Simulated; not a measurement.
Input file:

```
crystal:
  periodic: [false, false, false]
  atoms:
    - {symbol: Zn, position_ang: [-0.000376, -0.000497, 0.033662]}
    - {symbol: C, position_ang: [-0.004846, -0.018176, 1.973029]}
    - {symbol: H, position_ang: [-0.849700, 0.566296, 2.372336]}
    - {symbol: H, position_ang: [0.925527, 0.415028, 2.374994]}
    - {symbol: H, position_ang: [-0.093059, -1.046675, 2.359347]}
    - {symbol: C, position_ang: [0.004259, 0.016893, -1.865013]}
    - {symbol: C, position_ang: [0.007625, 0.028483, -3.086488]}
    - {symbol: H, position_ang: [0.010581, 0.038649, -4.161876]}
basis:
  gaussian: {orbitals: def2-TZVP, initial_orbitals: start.molden}
hamiltonian: {xc: pbe0, dispersion: d4}
scf: {omitted_lower_state_checks: [starts]}
output: {orbitals: {seedname: orbitals}}
```

Command:

```sh
dft run in.yaml --threads 4 --pin off --events-out ev --progress --plain --max-ram 3916MiB
```

Geometry: B3LYP-D4/def2-SVP.

Computed with RKS PBE0-D4/def2-TZVP.

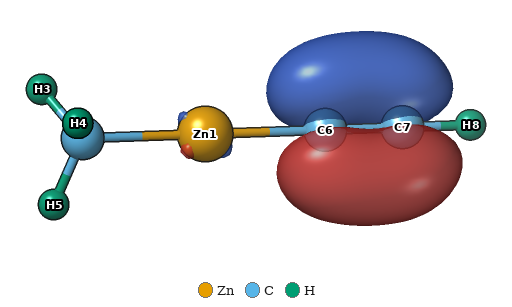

C3H4Zn (ZnMe(CCH)). The HOMO at ±0.15 Å⁻³ᐟ² (red and blue are the two phases), seen at a tilt.

### Where does this orbital lie, and at what energy?

Its weight (Hirshfeld) is mainly on C7 (about 45 %) and C6 (about 45 %); π-bonding across C7–C6. It is one of a degenerate set, so its orientation is arbitrary. Its energy is −7.82 eV.

Run time: the PBE0-D4/def2-TZVP single point behind this (8 atoms in its input) needed 5 s of wall time on 4 threads of Intel Xeon at 2.5 GHz. The host was shared, and the program was a development build.
